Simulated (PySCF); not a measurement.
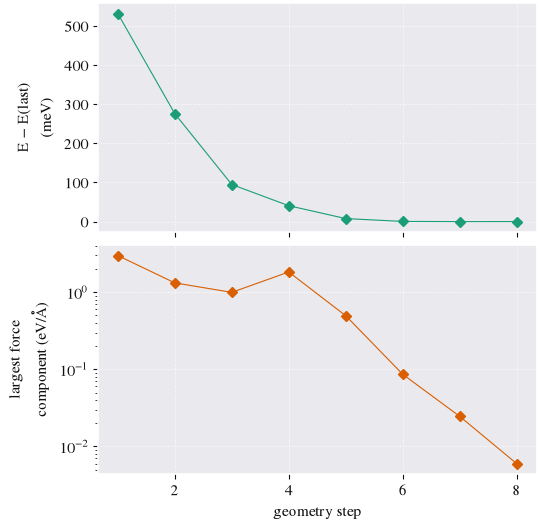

History of a geometry optimisation. The start has point group Cs, which is kept. A held symmetry can leave a saddle point.

- system: IrOI molecule
- method: RKS-based PBE0, Ir def2-TZVP with ECP60, O def2-TZVP, I def2-TZVP with ECP28; non-relativistic Hamiltonian with scalar-relativistic core potentials; density fitting (PySCF 2.14.0)

How did the optimisation end?

Answer. The optimisation met its thresholds at geometry 8, counting the start as the first. The energy fell by about 530 meV from the first step to the last. The largest force component goes from about 3 eV/Å at the start to 6 × 10⁻³ eV/Å at the end.

By which step was nine tenths of the energy gained?

Answer. By step 4 of 8.

Timing: the PySCF run behind this (3 atoms in its input) needed 15 s of wall time on 4 threads (processor not recorded).
